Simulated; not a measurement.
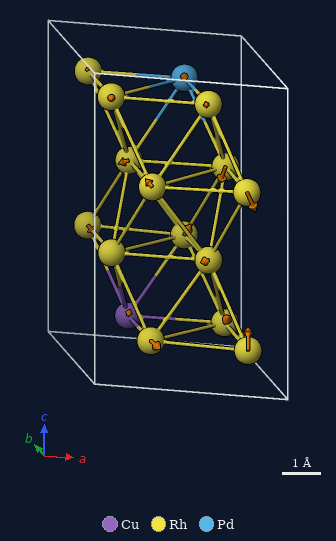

A relaxation of a crystal of CuPdRh14 (a generated structure, set up in P1) (coarse preliminary run). The starting structure is drawn; orange arrows show the displacements (the part carried along by the change of the cell is left out), 10 times their true length.

Style: ball-and-stick. Shown: the cell of the calculation, slightly off an axis.

Case: elements placed on the hcp lattice at random.

Computed with DFT PBE, scalar-relativistic, plane waves, PAW. Set-up: plane-wave cutoff 420 eV; k-point mesh 3 × 3 × 2; occupations gaussian; smearing width 0.1 eV; mesh shifted by (0, 0, 0.5); no spin polarisation; cell and atoms relaxed; force threshold 0.04 eV/Å; at most 50 steps.

Question: Atoms of which element are displaced furthest, and by how much?

Answer: Rhodium: up to 0.079 Å, against 0.026 Å for palladium.

Question: Describe the change and its energy.

Answer: After 3 accepted moves (4 points after the start) the energy has fallen by 14.8 meV per atom. Largest force component: 0.81 eV/Å at the start, 0.01 eV/Å at the end. Pressure: 2.79 GPa at the start and 0.01 GPa at the end. The SCF was repeated once at an unchanged geometry on a basis and grid sized afresh for the cell, which shifted the energy by 0.1 meV per atom at most. A Rh atom moves most relative to the cell: 0.079 Å roughly along [1 3 2]. Largest moves by element: Rh 0.079 Å, Pd 0.026 Å, Cu 0.023 Å. The volume changes by +1.1 %, with a 5.442 → 5.491 Å (+0.9 %), b 5.442 → 5.498 Å (+1.0 %), c 8.707 → 8.637 Å (−0.8 %), β 90.0° → 89.8°. Among the contacts that change: Rh–Rh 2.658 → 2.790 Å, Rh–Rh 2.781 → 2.669 Å, Rh–Rh 2.743 → 2.661 Å, Rh–Rh 2.682 → 2.761 Å. The space group (tolerance 0.01 Å) goes from P1 (No. 1) to Cm (No. 8).

Limits of the set-up: the k-point mesh may be coarse for a cell with partly filled bands.

Time and hardware: the PBE cell relaxation behind this (16 atoms in its input) needed 81 s of wall time on 4 threads of Arm Neoverse V1, with a peak memory of 1 GiB. Command: `dft run input.yaml --threads 4 --pin off --max-ram 9216MiB --backend cpu --events-out ev --progress --plain --runs-dir out`. The host was shared, so the time is rough. The program was a development build.
